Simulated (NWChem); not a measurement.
**Run report: CH$_{6}$BNO, energy and gradient calculation**

- system: CH$_{6}$BNO, SMILES NCBO
- method: HF/3-21G, RHF (NWChem 7.3.0)

The geometry comes from this level: PBE0-D4/def2-TZVP.

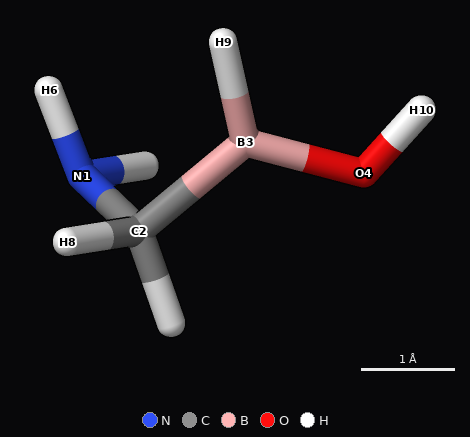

The structure as given in the input (stick view, seen at a tilt; atoms are numbered from 1 in the order of the input).

**The input**
```python
from ase.io import read
from ase.calculators.nwchem import NWChem

system = read('mymol.xyz')

calc = NWChem(
    label='mymol',
    theory='scf',
    memory='2200 mb',
    basis='3-21G',
    basispar='spherical bse',
    scf={'nopen': '0', 'rhf': None, 'thresh': '1e-08', 'maxiter': '80'},
)
system.calc = calc

forces = system.get_forces()
print(f"energy = {system.get_potential_energy():.6f} eV")
print("forces (eV/A):")
for s, f in zip(system.symbols, forces):
    print(f"{s:2s} {f[0]:10.5f} {f[1]:10.5f} {f[2]:10.5f}")
print("dipole (e A):", system.get_dipole_moment().round(4))
```

**File mymol.xyz**
```
10

N     -1.414000    -0.250000    -0.623800
C     -0.269700    -0.840100     0.108200
B      0.693000     0.337600     0.484300
O      1.835400     0.517600    -0.226100
H     -1.090500     0.234300    -1.453200
H     -1.888600     0.437000    -0.048900
H      0.199100    -1.587200    -0.538100
H     -0.666000    -1.375000     0.975500
H      0.378300     1.154100     1.316700
H      2.306200     1.320700     0.008300
```

**File mymol.nwi**
```
title "mymol"

permanent_dir mymol

scratch_dir mymol

start mymol

geometry units angstrom nocenter noautosym noautoz
  N  -1.4139999999999999e+00 -2.5000000000000000e-01 -6.2380000000000002e-01
  C  -2.6970000000000000e-01 -8.4009999999999996e-01 1.0820000000000000e-01
  B  6.9299999999999995e-01 3.3760000000000001e-01 4.8430000000000001e-01
  O  1.8353999999999999e+00 5.1759999999999995e-01 -2.2610000000000000e-01
  H  -1.0905000000000000e+00 2.3430000000000001e-01 -1.4532000000000000e+00
  H  -1.8886000000000001e+00 4.3700000000000000e-01 -4.8899999999999999e-02
  H  1.9910000000000000e-01 -1.5871999999999999e+00 -5.3810000000000002e-01
  H  -6.6600000000000004e-01 -1.3750000000000000e+00 9.7550000000000003e-01
  H  3.7830000000000003e-01 1.1540999999999999e+00 1.3167000000000000e+00
  H  2.3062000000000000e+00 1.3207000000000000e+00 8.3000000000000001e-03
end

memory 2200 mb

basis spherical bse noprint
   * library 3-21G
end

scf
  nopen 0
  rhf
  thresh 1e-08
  maxiter 80
end

task scf gradient
```

Hardware: 1 thread of Intel Xeon (Sapphire Rapids), 16 GiB of memory available, shared host.

Command:
```bash
export ASE_NWCHEM_COMMAND="nwchem PREFIX.nwi > PREFIX.nwo"
python run.py
```

**The program's output**
```
energy = -5287.251753 eV
forces (eV/A):
N    -0.46131    1.12208   -0.39276
C     0.55973   -0.99193    0.58976
B    -0.84996   -0.27989    0.53895
O     0.58765    0.39580   -0.13467
H    -0.18851   -0.31460   -0.08623
H    -0.17705   -0.29979   -0.05600
H    -0.11436    0.27161    0.19941
H     0.07184    0.13262   -0.24621
H     0.03224   -0.19072   -0.15020
H     0.53967    0.15488   -0.26205
dipole (e A): [0.2919 0.5241 0.2199]
```

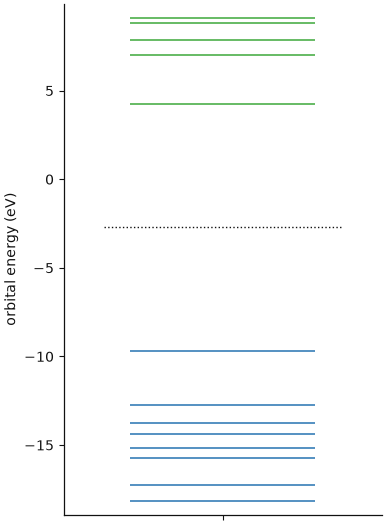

Orbital energies near the frontier; the dotted line parts filled from empty levels, and levels within 0.02 eV of each other stand side by side. Highest filled −9.68 eV, lowest empty 4.25 eV, 13.93 eV apart.

**Results in brief**

```csv
quantity,value
outcome,converged
total energy,−194.302920 hartree
basis functions,48
largest force,1.283 eV/Å
HOMO,−9.68 eV
LUMO,4.25 eV
dipole moment,3.07 D
wall time,3 s
peak memory,0.099 GiB
```
